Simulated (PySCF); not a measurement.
# Single-point calculation, with input and output: CHF2 (charge +1)

System: CHF2, charge +1.
Method: RPA/STO-3G, RHF (PySCF 2.14.0).

The geometry is that of the parent species in another charge or spin state. The geometry comes from this level: PBE0-D4/def2-TZVP.

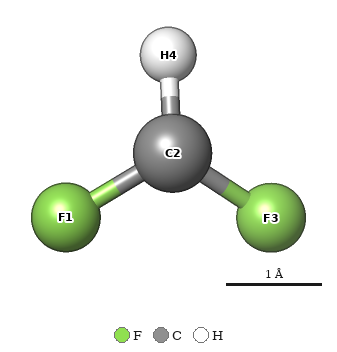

The structure (ball-and-stick view, seen on its broad side; atoms are numbered from 1 in the order of the input).

The input (calc.py)
```python
from pyscf import gto, scf
from pyscf.gw.rpa import RPA

system = gto.M(
    atom='start.xyz',
    verbose=4,
    charge=1,
    basis='sto-3g',
    max_memory=1860,
)

calc0 = scf.RHF(system)
calc0.conv_tol = 1e-10
calc0.kernel()
if not calc0.converged:
    calc0 = calc0.newton().run(calc0.mo_coeff, calc0.mo_occ)

rpa = RPA(calc0, frozen=3)
rpa.kernel()
e_exx = calc0.e_tot
energy = e_exx + rpa.e_corr
print('E = %.10f Eh' % energy)
```

File start.xyz
```
4

F     -1.208200     0.264600    -0.141700
C      0.038600     0.063400     0.244400
F      0.433100    -1.166800    -0.029600
H      0.736500     0.838700    -0.073100
```

Run as:
```bash
OMP_NUM_THREADS=1 python calc.py
```

Log
```
PySCF version 2.14.0

[INPUT] num. atoms = 4
[INPUT] num. electrons = 24
[INPUT] charge = 1
[INPUT] spin (= nelec alpha-beta = 2S) = 0
[INPUT] symmetry False subgroup None
[INPUT] Mole.unit = angstrom
[INPUT] Symbol           X                Y                Z      unit          X                Y                Z       unit  Magmom
[INPUT]  1 F     -1.208200000000   0.264600000000  -0.141700000000 AA   -2.283167103700   0.500021532560  -0.267774191851 Bohr   0.0
[INPUT]  2 C      0.038600000000   0.063400000000   0.244400000000 AA    0.072943428408   0.119808636297   0.461849064844 Bohr   0.0
[INPUT]  3 F      0.433100000000  -1.166800000000  -0.029600000000 AA    0.818440384549  -2.204932442143  -0.055935893287 Bohr   0.0
[INPUT]  4 H      0.736500000000   0.838700000000  -0.073100000000 AA    1.391783290742   1.584913300673  -0.138138979706 Bohr   0.0

nuclear repulsion = 70.5382683671803
number of shells = 10
number of NR pGTOs = 48
number of NR cGTOs = 16
basis = sto-3g
ecp = {}

******** <class 'pyscf.scf.hf.RHF'> ********
method = RHF
initial guess = minao
damping factor = 0
level_shift factor = 0
DIIS = <class 'pyscf.scf.diis.CDIIS'>
diis_start_cycle = 1
diis_space = 8
diis_damp = 0
SCF conv_tol = 1e-10
SCF conv_tol_grad = None
SCF max_cycles = 50
direct_scf = True
direct_scf_tol = 1e-13
Set gradient conv threshold to 1e-05
Initial guess from minao.
init E= -234.212130224659
  HOMO = -0.478926578274521  LUMO = -0.00868340442091187  gap/eV = 12.79597
cycle= 1 E= -233.510178957824  delta_E= 0.702  |g|= 0.738  |ddm|= 2.41
  HOMO = -0.78012727518552  LUMO = -0.358846721506507  gap/eV = 11.46363
cycle= 2 E= -233.668028831824  delta_E= -0.158  |g|= 0.396  |ddm|= 1.35
  HOMO = -0.871190666158288  LUMO = -0.267458391146187  gap/eV = 16.42839
cycle= 3 E= -233.714603348115  delta_E= -0.0466  |g|= 0.0397  |ddm|= 0.43
  HOMO = -0.873110433614273  LUMO = -0.249502342000471  gap/eV = 16.96924
cycle= 4 E= -233.715910660165  delta_E= -0.00131  |g|= 0.0112  |ddm|= 0.106
  HOMO = -0.872089164597733  LUMO = -0.253491689492211  gap/eV = 16.83289
cycle= 5 E= -233.716054194952  delta_E= -0.000144  |g|= 0.00507  |ddm|= 0.0316
  HOMO = -0.871891745975814  LUMO = -0.252792937376742  gap/eV = 16.84654
cycle= 6 E= -233.716088957291  delta_E= -3.48e-05  |g|= 0.000921  |ddm|= 0.0212
  HOMO = -0.871635725684056  LUMO = -0.252865380189058  gap/eV = 16.83760
cycle= 7 E= -233.716090308825  delta_E= -1.35e-06  |g|= 0.000274  |ddm|= 0.00427
  HOMO = -0.871678888385932  LUMO = -0.252841654103937  gap/eV = 16.83942
cycle= 8 E= -233.716090430138  delta_E= -1.21e-07  |g|= 4.36e-05  |ddm|= 0.00139
  HOMO = -0.871679286097375  LUMO = -0.252834865100126  gap/eV = 16.83961
cycle= 9 E= -233.716090432263  delta_E= -2.12e-09  |g|= 1.06e-05  |ddm|= 0.000171
  HOMO = -0.871680551210688  LUMO = -0.25283432839  gap/eV = 16.83966
cycle= 10 E= -233.716090432357  delta_E= -9.47e-11  |g|= 3.77e-06  |ddm|= 2.89e-05
  HOMO = -0.871680797982219  LUMO = -0.252834147331394  gap/eV = 16.83968
```

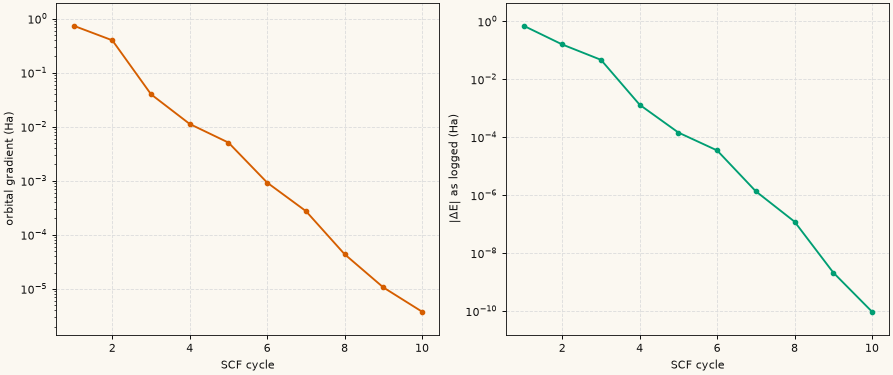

Convergence of the self-consistent field: orbital gradient and size of the energy change against the SCF cycle. The residual falls at every step.

```
Extra cycle  E= -233.716090432366  delta_E= -8.75e-12  |g|= 1.81e-06  |ddm|= 6.89e-06
converged SCF energy = -233.716090432366

******** <class 'pyscf.gw.rpa.RPA'> ********
method = RPA
nocc = 9  nmo = 13
frozen orbitals = 3
mem_avail = 1734.45  mem_blk = 0.00  auxlen = 158

******** <class 'pyscf.df.df.DF'> ********
auxbasis = auxmol.basis = {'C': 'def2-svp-ri', 'F': 'def2-svp-ri', 'H': 'def2-svp-ri'}
Lowest orbital energy difference:  6.1885e-01
E(RPA) = -233.863641551512  E_corr = -0.143520463790339  E_hf = -233.720121087721
E = -233.8596108962 Eh
```

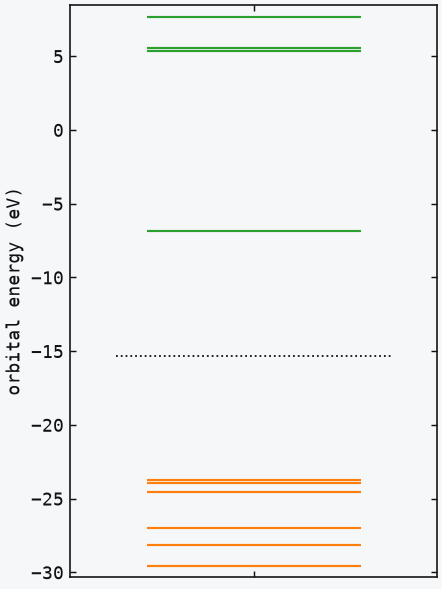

Orbital energies near the frontier (SCF reference); the dotted line parts filled from empty levels, and levels within 0.02 eV of each other stand side by side. Highest filled −23.72 eV, lowest empty −6.88 eV, 16.84 eV apart.

Key numbers

```json
{"quantity": "outcome", "value": "converged"}
{"quantity": "total energy", "value": "−233.859611 hartree"}
{"quantity": "SCF energy", "value": "−233.716090 hartree"}
{"quantity": "correlation energy", "value": "−0.143520 hartree"}
{"quantity": "basis functions", "value": "16"}
{"quantity": "HOMO of the SCF reference", "value": "−23.72 eV"}
{"quantity": "LUMO of the SCF reference", "value": "−6.88 eV"}
{"quantity": "hardware", "value": "1 thread of AMD EPYC (Zen 5), 16 GiB of memory available, shared host"}
{"quantity": "peak memory", "value": "0.12 GiB"}
```

The record of the run, not the program, notes: dipole of an ion depends on the origin.

Run time: the PySCF run behind this (4 atoms in its input) took 0.38 s (wall time) on one thread of AMD EPYC 9R45 (Zen 5). The machine was shared, so the time is rough.
